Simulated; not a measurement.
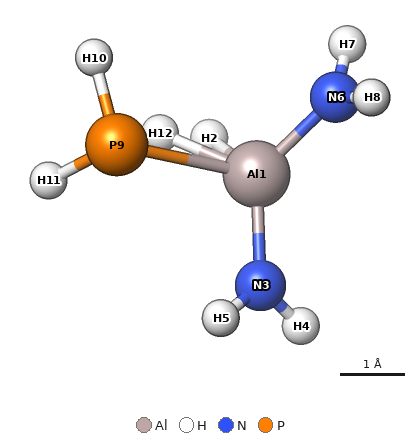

Fig. 1: The structure as given in the input (ball-and-stick view, seen on its broad side; atoms are numbered from 1 in the order of the input). Sticks mark near contacts. Bond lengths as drawn: Al–H 1.72 to 1.75 Å, Al–N 1.77 Å, Al–P 2.49 Å, H–N 1.02 Å and H–P 1.44 Å.

## Molecular dynamics of AlPN2H8 (part 1 of 3)

- system: AlPN2H8
- method: RKS LDA/def2-SVP

It belongs to a series of runs on one base structure; here: dynamics from the highest image of the converged band. Figures and captions count atoms from 1; the log counts them from 0 in places.

## Input
```yaml
crystal:
  periodic: [false, false, false]
  atoms:
    - { symbol: Al, position_ang: [0.071441, 0.284782, -0.219592] }
    - { symbol: H, position_ang: [0.111189, -0.192859, 1.434685] }
    - { symbol: "N", position_ang: [1.548173, 0.068223, -1.173257] }
    - { symbol: H, position_ang: [1.889942, -0.831931, -1.519464] }
    - { symbol: H, position_ang: [2.193825, 0.824798, -1.413131] }
    - { symbol: "N", position_ang: [-1.608063, 0.006218, -0.704817] }
    - { symbol: H, position_ang: [-2.345396, -0.354649, -0.095035] }
    - { symbol: H, position_ang: [-1.981649, 0.277068, -1.618373] }
    - { symbol: P, position_ang: [0.508819, 2.577648, 0.647939] }
    - { symbol: H, position_ang: [-0.50154, 2.920381, 1.608438] }
    - { symbol: H, position_ang: [1.601149, 2.571774, 1.582511] }
    - { symbol: H, position_ang: [0.27701, 0.957945, 1.383294] }
basis:
  gaussian: { orbitals: def2-SVP }
hamiltonian:
  xc: lda
md:
  timestep: 0.5
  n_steps: 200
  ensemble: nve
  temperature: 300.0
  initial_velocities: maxwell_boltzmann
  seed: 11971
```

Hardware: 2 threads of Arm Neoverse V2, 24 GiB of memory available, shared host.

Run as:
```bash
dft run input.yaml --threads 2 --pin off --max-ram 3072MiB --backend cpu --events-out ev --progress --plain --runs-dir out
```

## Output
```
Engine: dft, aarch64-unknown-linux-gnu
Functional definition: SPW92
  exchange = slater_x
  correlation = pw_c
1208 factors; their error is unknown
mean field evaluation 1: about -18882.5422 eV, gradient 9.2e1 eV
mean field evaluation 2: about -18771.6151 eV, gradient 1.9e2 eV
mean field evaluation 4: about -18898.5731 eV, gradient 2.0e1 eV
mean field evaluation 8: about -18900.0616 eV, gradient 5.6e-1 eV
mean field evaluation 16: about -18900.0159 eV, gradient 4.3e-4 eV
mean field -18900.01594173 eV, -694.5627749676 hartree, gradient 3.2e-5 eV, S^2 0.000000; 0 other end points of the search recorded, 0 dependent functions left out
the calculation of the forces begins
reference -18900.01598193 eV, -694.5627764450 hartree; 25, 25 occupied and 79, 79 virtual orbitals, 1208 factors
md step     0: t =     0.00 fs  T =   300.0 K  F+E_penalty+E_count = -18900.01594173 eV  E_kin = 0.387780 eV  conserved = -18899.62816173 eV  (29 SCF iters)
these checks for a lower state are left out or cut short: starts, cluster_reference, orbital_swaps, neighbouring_geometries, increment
1208 factors; their error is unknown
mean field -18900.00613665 eV, -694.5624146375 hartree, gradient 7.8e-6 eV, S^2 0.000000; 0 other end points of the search recorded, 0 dependent functions left out
the calculation of the forces begins
reference -18900.00617698 eV, -694.5624161197 hartree; 25, 25 occupied and 79, 79 virtual orbitals, 1208 factors
md step     1: t =     0.50 fs  T =   292.6 K  F+E_penalty+E_count = -18900.00613665 eV  E_kin = 0.378240 eV  conserved = -18899.62789710 eV  (30 SCF iters)
[... from here on the SCF iterations and repeated set-up lines of each step are left out, up to the last step ...]
md step     2: t =     1.00 fs  T =   273.2 K  F+E_penalty+E_count = -18899.98051213 eV  E_kin = 0.353134 eV  conserved = -18899.62737780 eV  (31 SCF iters)
md step     3: t =     1.50 fs  T =   247.7 K  F+E_penalty+E_count = -18899.94702359 eV  E_kin = 0.320217 eV  conserved = -18899.62680681 eV  (31 SCF iters)
md step     4: t =     2.00 fs  T =   223.0 K  F+E_penalty+E_count = -18899.91460219 eV  E_kin = 0.288250 eV  conserved = -18899.62635250 eV  (31 SCF iters)
md step     5: t =     2.50 fs  T =   204.5 K  F+E_penalty+E_count = -18899.89042958 eV  E_kin = 0.264306 eV  conserved = -18899.62612355 eV  (31 SCF iters)
md step     6: t =     3.00 fs  T =   194.9 K  F+E_penalty+E_count = -18899.87814145 eV  E_kin = 0.251975 eV  conserved = -18899.62616604 eV  (31 SCF iters)
md step     7: t =     3.50 fs  T =   193.9 K  F+E_penalty+E_count = -18899.87706952 eV  E_kin = 0.250607 eV  conserved = -18899.62646228 eV  (31 SCF iters)
md step     8: t =     4.00 fs  T =   197.8 K  F+E_penalty+E_count = -18899.88256254 eV  E_kin = 0.255638 eV  conserved = -18899.62692474 eV  (31 SCF iters)
md step     9: t =     4.50 fs  T =   201.2 K  F+E_penalty+E_count = -18899.88745649 eV  E_kin = 0.260063 eV  conserved = -18899.62739357 eV  (30 SCF iters)
md step    10: t =     5.00 fs  T =   198.8 K  F+E_penalty+E_count = -18899.88466673 eV  E_kin = 0.257007 eV  conserved = -18899.62765979 eV  (30 SCF iters)
md step    11: t =     5.50 fs  T =   187.9 K  F+E_penalty+E_count = -18899.87044497 eV  E_kin = 0.242903 eV  conserved = -18899.62754230 eV  (30 SCF iters)
md step    12: t =     6.00 fs  T =   170.2 K  F+E_penalty+E_count = -18899.84704275 eV  E_kin = 0.220026 eV  conserved = -18899.62701703 eV  (31 SCF iters)
md step    13: t =     6.50 fs  T =   152.0 K  F+E_penalty+E_count = -18899.82285061 eV  E_kin = 0.196534 eV  conserved = -18899.62631616 eV  (31 SCF iters)
md step    14: t =     7.00 fs  T =   141.5 K  F+E_penalty+E_count = -18899.80870061 eV  E_kin = 0.182848 eV  conserved = -18899.62585232 eV  (31 SCF iters)
md step    15: t =     7.50 fs  T =   143.7 K  F+E_penalty+E_count = -18899.81164469 eV  E_kin = 0.185708 eV  conserved = -18899.62593638 eV  (31 SCF iters)
md step    16: t =     8.00 fs  T =   157.7 K  F+E_penalty+E_count = -18899.83036471 eV  E_kin = 0.203844 eV  conserved = -18899.62652110 eV  (31 SCF iters)
md step    17: t =     8.50 fs  T =   176.9 K  F+E_penalty+E_count = -18899.85586085 eV  E_kin = 0.228615 eV  conserved = -18899.62724573 eV  (31 SCF iters)
md step    18: t =     9.00 fs  T =   192.7 K  F+E_penalty+E_count = -18899.87679943 eV  E_kin = 0.249074 eV  conserved = -18899.62772536 eV  (31 SCF iters)
md step    19: t =     9.50 fs  T =   199.3 K  F+E_penalty+E_count = -18899.88538320 eV  E_kin = 0.257599 eV  conserved = -18899.62778384 eV  (30 SCF iters)
md step    20: t =    10.00 fs  T =   195.5 K  F+E_penalty+E_count = -18899.88023774 eV  E_kin = 0.252762 eV  conserved = -18899.62747551 eV  (30 SCF iters)
md step    21: t =    10.50 fs  T =   184.8 K  F+E_penalty+E_count = -18899.86578633 eV  E_kin = 0.238808 eV  conserved = -18899.62697823 eV  (31 SCF iters)
md step    22: t =    11.00 fs  T =   172.6 K  F+E_penalty+E_count = -18899.84959520 eV  E_kin = 0.223111 eV  conserved = -18899.62648391 eV  (31 SCF iters)
md step    23: t =    11.50 fs  T =   164.9 K  F+E_penalty+E_count = -18899.83934784 eV  E_kin = 0.213206 eV  conserved = -18899.62614197 eV  (30 SCF iters)
md step    24: t =    12.00 fs  T =   165.8 K  F+E_penalty+E_count = -18899.84041273 eV  E_kin = 0.214371 eV  conserved = -18899.62604190 eV  (30 SCF iters)
md step    25: t =    12.50 fs  T =   176.5 K  F+E_penalty+E_count = -18899.85435889 eV  E_kin = 0.228147 eV  conserved = -18899.62621157 eV  (30 SCF iters)
md step    26: t =    13.00 fs  T =   194.9 K  F+E_penalty+E_count = -18899.87850316 eV  E_kin = 0.251889 eV  conserved = -18899.62661393 eV  (30 SCF iters)
md step    27: t =    13.50 fs  T =   216.2 K  F+E_penalty+E_count = -18899.90654918 eV  E_kin = 0.279408 eV  conserved = -18899.62714095 eV  (30 SCF iters)
md step    28: t =    14.00 fs  T =   234.2 K  F+E_penalty+E_count = -18899.93038561 eV  E_kin = 0.302771 eV  conserved = -18899.62761449 eV  (30 SCF iters)
md step    29: t =    14.50 fs  T =   243.8 K  F+E_penalty+E_count = -18899.94294276 eV  E_kin = 0.315120 eV  conserved = -18899.62782275 eV  (29 SCF iters)
md step    30: t =    15.00 fs  T =   242.8 K  F+E_penalty+E_count = -18899.94145515 eV  E_kin = 0.313841 eV  conserved = -18899.62761453 eV  (29 SCF iters)
md step    31: t =    15.50 fs  T =   234.1 K  F+E_penalty+E_count = -18899.92963658 eV  E_kin = 0.302606 eV  conserved = -18899.62703039 eV  (29 SCF iters)
md step    32: t =    16.00 fs  T =   224.7 K  F+E_penalty+E_count = -18899.91684674 eV  E_kin = 0.290481 eV  conserved = -18899.62636573 eV  (29 SCF iters)
md step    33: t =    16.50 fs  T =   222.4 K  F+E_penalty+E_count = -18899.91349807 eV  E_kin = 0.287464 eV  conserved = -18899.62603399 eV  (29 SCF iters)
md step    34: t =    17.00 fs  T =   231.0 K  F+E_penalty+E_count = -18899.92486662 eV  E_kin = 0.298597 eV  conserved = -18899.62626981 eV  (29 SCF iters)
md step    35: t =    17.50 fs  T =   248.1 K  F+E_penalty+E_count = -18899.94762612 eV  E_kin = 0.320687 eV  conserved = -18899.62693947 eV  (29 SCF iters)
md step    36: t =    18.00 fs  T =   266.2 K  F+E_penalty+E_count = -18899.97179569 eV  E_kin = 0.344137 eV  conserved = -18899.62765886 eV  (29 SCF iters)
md step    37: t =    18.50 fs  T =   277.3 K  F+E_penalty+E_count = -18899.98646878 eV  E_kin = 0.358396 eV  conserved = -18899.62807265 eV  (29 SCF iters)
md step    38: t =    19.00 fs  T =   276.4 K  F+E_penalty+E_count = -18899.98527069 eV  E_kin = 0.357238 eV  conserved = -18899.62803287 eV  (29 SCF iters)
md step    39: t =    19.50 fs  T =   264.0 K  F+E_penalty+E_count = -18899.96878230 eV  E_kin = 0.341183 eV  conserved = -18899.62759965 eV  (29 SCF iters)
md step    40: t =    20.00 fs  T =   245.1 K  F+E_penalty+E_count = -18899.94374644 eV  E_kin = 0.316792 eV  conserved = -18899.62695434 eV  (30 SCF iters)
md step    41: t =    20.50 fs  T =   227.4 K  F+E_penalty+E_count = -18899.92028490 eV  E_kin = 0.293968 eV  conserved = -18899.62631663 eV  (30 SCF iters)
md step    42: t =    21.00 fs  T =   218.6 K  F+E_penalty+E_count = -18899.90843630 eV  E_kin = 0.282551 eV  conserved = -18899.62588526 eV  (31 SCF iters)
md step    43: t =    21.50 fs  T =   223.7 K  F+E_penalty+E_count = -18899.91499774 eV  E_kin = 0.289203 eV  conserved = -18899.62579448 eV  (31 SCF iters)
md step    44: t =    22.00 fs  T =   243.9 K  F+E_penalty+E_count = -18899.94139671 eV  E_kin = 0.315314 eV  conserved = -18899.62608243 eV  (31 SCF iters)
md step    45: t =    22.50 fs  T =   275.7 K  F+E_penalty+E_count = -18899.98310055 eV  E_kin = 0.356423 eV  conserved = -18899.62667774 eV  (31 SCF iters)
md step    46: t =    23.00 fs  T =   312.0 K  F+E_penalty+E_count = -18900.03076370 eV  E_kin = 0.403353 eV  conserved = -18899.62741037 eV  (31 SCF iters)
md step    47: t =    23.50 fs  T =   344.2 K  F+E_penalty+E_count = -18900.07293465 eV  E_kin = 0.444889 eV  conserved = -18899.62804557 eV  (30 SCF iters)
md step    48: t =    24.00 fs  T =   364.7 K  F+E_penalty+E_count = -18900.09975700 eV  E_kin = 0.471412 eV  conserved = -18899.62834530 eV  (30 SCF iters)
md step    49: t =    24.50 fs  T =   370.2 K  F+E_penalty+E_count = -18900.10664707 eV  E_kin = 0.478482 eV  conserved = -18899.62816516 eV  (30 SCF iters)
md step    50: t =    25.00 fs  T =   362.7 K  F+E_penalty+E_count = -18900.09641920 eV  E_kin = 0.468856 eV  conserved = -18899.62756317 eV  (30 SCF iters)
md step    51: t =    25.50 fs  T =   349.2 K  F+E_penalty+E_count = -18900.07826971 eV  E_kin = 0.451439 eV  conserved = -18899.62683072 eV  (30 SCF iters)
md step    52: t =    26.00 fs  T =   338.0 K  F+E_penalty+E_count = -18900.06330113 eV  E_kin = 0.436949 eV  conserved = -18899.62635165 eV  (30 SCF iters)
md step    53: t =    26.50 fs  T =   334.5 K  F+E_penalty+E_count = -18900.05877066 eV  E_kin = 0.432426 eV  conserved = -18899.62634434 eV  (29 SCF iters)
md step    54: t =    27.00 fs  T =   338.9 K  F+E_penalty+E_count = -18900.06480385 eV  E_kin = 0.438085 eV  conserved = -18899.62671880 eV  (30 SCF iters)
md step    55: t =    27.50 fs  T =   347.0 K  F+E_penalty+E_count = -18900.07566204 eV  E_kin = 0.448482 eV  conserved = -18899.62717979 eV  (30 SCF iters)
md step    56: t =    28.00 fs  T =   353.3 K  F+E_penalty+E_count = -18900.08411383 eV  E_kin = 0.456659 eV  conserved = -18899.62745465 eV  (30 SCF iters)
md step    57: t =    28.50 fs  T =   354.5 K  F+E_penalty+E_count = -18900.08563091 eV  E_kin = 0.458200 eV  conserved = -18899.62743072 eV  (29 SCF iters)
md step    58: t =    29.00 fs  T =   350.5 K  F+E_penalty+E_count = -18900.08026881 eV  E_kin = 0.453118 eV  conserved = -18899.62715117 eV  (30 SCF iters)
md step    59: t =    29.50 fs  T =   344.6 K  F+E_penalty+E_count = -18900.07214332 eV  E_kin = 0.445400 eV  conserved = -18899.62674367 eV  (29 SCF iters)
md step    60: t =    30.00 fs  T =   341.3 K  F+E_penalty+E_count = -18900.06750069 eV  E_kin = 0.441145 eV  conserved = -18899.62635546 eV  (30 SCF iters)
md step    61: t =    30.50 fs  T =   345.3 K  F+E_penalty+E_count = -18900.07239218 eV  E_kin = 0.446277 eV  conserved = -18899.62611519 eV  (30 SCF iters)
md step    62: t =    31.00 fs  T =   359.3 K  F+E_penalty+E_count = -18900.09060434 eV  E_kin = 0.464492 eV  conserved = -18899.62611216 eV  (30 SCF iters)
md step    63: t =    31.50 fs  T =   383.6 K  F+E_penalty+E_count = -18900.12221917 eV  E_kin = 0.495836 eV  conserved = -18899.62638299 eV  (30 SCF iters)
md step    64: t =    32.00 fs  T =   414.8 K  F+E_penalty+E_count = -18900.16305337 eV  E_kin = 0.536156 eV  conserved = -18899.62689694 eV  (30 SCF iters)
md step    65: t =    32.50 fs  T =   446.9 K  F+E_penalty+E_count = -18900.20520040 eV  E_kin = 0.577656 eV  conserved = -18899.62754467 eV  (30 SCF iters)
md step    66: t =    33.00 fs  T =   472.5 K  F+E_penalty+E_count = -18900.23883001 eV  E_kin = 0.610690 eV  conserved = -18899.62813958 eV  (29 SCF iters)
md step    67: t =    33.50 fs  T =   484.8 K  F+E_penalty+E_count = -18900.25516023 eV  E_kin = 0.626708 eV  conserved = -18899.62845247 eV  (29 SCF iters)
md step    68: t =    34.00 fs  T =   481.0 K  F+E_penalty+E_count = -18900.24997599 eV  E_kin = 0.621677 eV  conserved = -18899.62829892 eV  (29 SCF iters)
md step    69: t =    34.50 fs  T =   463.1 K  F+E_penalty+E_count = -18900.22631219 eV  E_kin = 0.598651 eV  conserved = -18899.62766123 eV  (30 SCF iters)
md step    70: t =    35.00 fs  T =   439.2 K  F+E_penalty+E_count = -18900.19450960 eV  E_kin = 0.567748 eV  conserved = -18899.62676210 eV  (30 SCF iters)
md step    71: t =    35.50 fs  T =   419.8 K  F+E_penalty+E_count = -18900.16867025 eV  E_kin = 0.542679 eV  conserved = -18899.62599103 eV  (30 SCF iters)
md step    72: t =    36.00 fs  T =   413.9 K  F+E_penalty+E_count = -18900.16073405 eV  E_kin = 0.535048 eV  conserved = -18899.62568635 eV  (29 SCF iters)
md step    73: t =    36.50 fs  T =   425.1 K  F+E_penalty+E_count = -18900.17540427 eV  E_kin = 0.549467 eV  conserved = -18899.62593755 eV  (28 SCF iters)
md step    74: t =    37.00 fs  T =   450.4 K  F+E_penalty+E_count = -18900.20880173 eV  E_kin = 0.582234 eV  conserved = -18899.62656740 eV  (29 SCF iters)
md step    75: t =    37.50 fs  T =   482.6 K  F+E_penalty+E_count = -18900.25113894 eV  E_kin = 0.623866 eV  conserved = -18899.62727323 eV  (29 SCF iters)
md step    76: t =    38.00 fs  T =   513.4 K  F+E_penalty+E_count = -18900.29135649 eV  E_kin = 0.663567 eV  conserved = -18899.62778973 eV  (29 SCF iters)
md step    77: t =    38.50 fs  T =   536.3 K  F+E_penalty+E_count = -18900.32125653 eV  E_kin = 0.693276 eV  conserved = -18899.62798086 eV  (29 SCF iters)
md step    78: t =    39.00 fs  T =   549.1 K  F+E_penalty+E_count = -18900.33767332 eV  E_kin = 0.709821 eV  conserved = -18899.62785235 eV  (29 SCF iters)
md step    79: t =    39.50 fs  T =   553.1 K  F+E_penalty+E_count = -18900.34243539 eV  E_kin = 0.714922 eV  conserved = -18899.62751379 eV  (29 SCF iters)
md step    80: t =    40.00 fs  T =   552.0 K  F+E_penalty+E_count = -18900.34068938 eV  E_kin = 0.713570 eV  conserved = -18899.62711936 eV  (29 SCF iters)
md step    81: t =    40.50 fs  T =   550.6 K  F+E_penalty+E_count = -18900.33849636 eV  E_kin = 0.711683 eV  conserved = -18899.62681341 eV  (29 SCF iters)
md step    82: t =    41.00 fs  T =   552.3 K  F+E_penalty+E_count = -18900.34056188 eV  E_kin = 0.713869 eV  conserved = -18899.62669291 eV  (29 SCF iters)
md step    83: t =    41.50 fs  T =   558.5 K  F+E_penalty+E_count = -18900.34871510 eV  E_kin = 0.721931 eV  conserved = -18899.62678454 eV  (29 SCF iters)
md step    84: t =    42.00 fs  T =   568.2 K  F+E_penalty+E_count = -18900.36149942 eV  E_kin = 0.734461 eV  conserved = -18899.62703838 eV  (29 SCF iters)
md step    85: t =    42.50 fs  T =   578.4 K  F+E_penalty+E_count = -18900.37500651 eV  E_kin = 0.747677 eV  conserved = -18899.62732933 eV  (28 SCF iters)
md step    86: t =    43.00 fs  T =   585.9 K  F+E_penalty+E_count = -18900.38486420 eV  E_kin = 0.757377 eV  conserved = -18899.62748690 eV  (29 SCF iters)
md step    87: t =    43.50 fs  T =   589.1 K  F+E_penalty+E_count = -18900.38886536 eV  E_kin = 0.761502 eV  conserved = -18899.62736339 eV  (28 SCF iters)
md step    88: t =    44.00 fs  T =   589.7 K  F+E_penalty+E_count = -18900.38914359 eV  E_kin = 0.762209 eV  conserved = -18899.62693455 eV  (28 SCF iters)
md step    89: t =    44.50 fs  T =   592.6 K  F+E_penalty+E_count = -18900.39239103 eV  E_kin = 0.766019 eV  conserved = -18899.62637208 eV  (29 SCF iters)
md step    90: t =    45.00 fs  T =   604.3 K  F+E_penalty+E_count = -18900.40714145 eV  E_kin = 0.781149 eV  conserved = -18899.62599270 eV  (29 SCF iters)
md step    91: t =    45.50 fs  T =   628.9 K  F+E_penalty+E_count = -18900.43899205 eV  E_kin = 0.812927 eV  conserved = -18899.62606458 eV  (29 SCF iters)
md step    92: t =    46.00 fs  T =   665.4 K  F+E_penalty+E_count = -18900.48664301 eV  E_kin = 0.860032 eV  conserved = -18899.62661111 eV  (28 SCF iters)
md step    93: t =    46.50 fs  T =   707.2 K  F+E_penalty+E_count = -18900.54157036 eV  E_kin = 0.914172 eV  conserved = -18899.62739879 eV  (29 SCF iters)
md step    94: t =    47.00 fs  T =   745.3 K  F+E_penalty+E_count = -18900.59152762 eV  E_kin = 0.963422 eV  conserved = -18899.62810540 eV  (30 SCF iters)
md step    95: t =    47.50 fs  T =   771.3 K  F+E_penalty+E_count = -18900.62544917 eV  E_kin = 0.996948 eV  conserved = -18899.62850141 eV  (28 SCF iters)
md step    96: t =    48.00 fs  T =   780.2 K  F+E_penalty+E_count = -18900.63706505 eV  E_kin = 1.008551 eV  conserved = -18899.62851427 eV  (29 SCF iters)
md step    97: t =    48.50 fs  T =   772.1 K  F+E_penalty+E_count = -18900.62614591 eV  E_kin = 0.997954 eV  conserved = -18899.62819184 eV  (29 SCF iters)
md step    98: t =    49.00 fs  T =   750.6 K  F+E_penalty+E_count = -18900.59780530 eV  E_kin = 0.970162 eV  conserved = -18899.62764341 eV  (30 SCF iters)
md step    99: t =    49.50 fs  T =   722.4 K  F+E_penalty+E_count = -18900.56074146 eV  E_kin = 0.933738 eV  conserved = -18899.62700298 eV  (30 SCF iters)
md step   100: t =    50.00 fs  T =   695.2 K  F+E_penalty+E_count = -18900.52503041 eV  E_kin = 0.898612 eV  conserved = -18899.62641867 eV  (29 SCF iters)
md step   101: t =    50.50 fs  T =   675.9 K  F+E_penalty+E_count = -18900.49972189 eV  E_kin = 0.873679 eV  conserved = -18899.62604333 eV  (30 SCF iters)
md step   102: t =    51.00 fs  T =   668.8 K  F+E_penalty+E_count = -18900.49046222 eV  E_kin = 0.864463 eV  conserved = -18899.62599966 eV  (29 SCF iters)
md step   103: t =    51.50 fs  T =   674.1 K  F+E_penalty+E_count = -18900.49770327 eV  E_kin = 0.871386 eV  conserved = -18899.62631776 eV  (29 SCF iters)
md step   104: t =    52.00 fs  T =   688.2 K  F+E_penalty+E_count = -18900.51638987 eV  E_kin = 0.889505 eV  conserved = -18899.62688467 eV  (28 SCF iters)
md step   105: t =    52.50 fs  T =   704.3 K  F+E_penalty+E_count = -18900.53780349 eV  E_kin = 0.910346 eV  conserved = -18899.62745721 eV  (28 SCF iters)
md step   106: t =    53.00 fs  T =   716.0 K  F+E_penalty+E_count = -18900.55328323 eV  E_kin = 0.925518 eV  conserved = -18899.62776498 eV  (28 SCF iters)
md step   107: t =    53.50 fs  T =   719.9 K  F+E_penalty+E_count = -18900.55824061 eV  E_kin = 0.930573 eV  conserved = -18899.62766732 eV  (28 SCF iters)
```

Cost: the LDA/def2-SVP dynamics run behind this (12 atoms in its input) took 3.3 min on 2 threads of Arm Neoverse V2. The machine was shared, so the time is rough. The program was a development build.
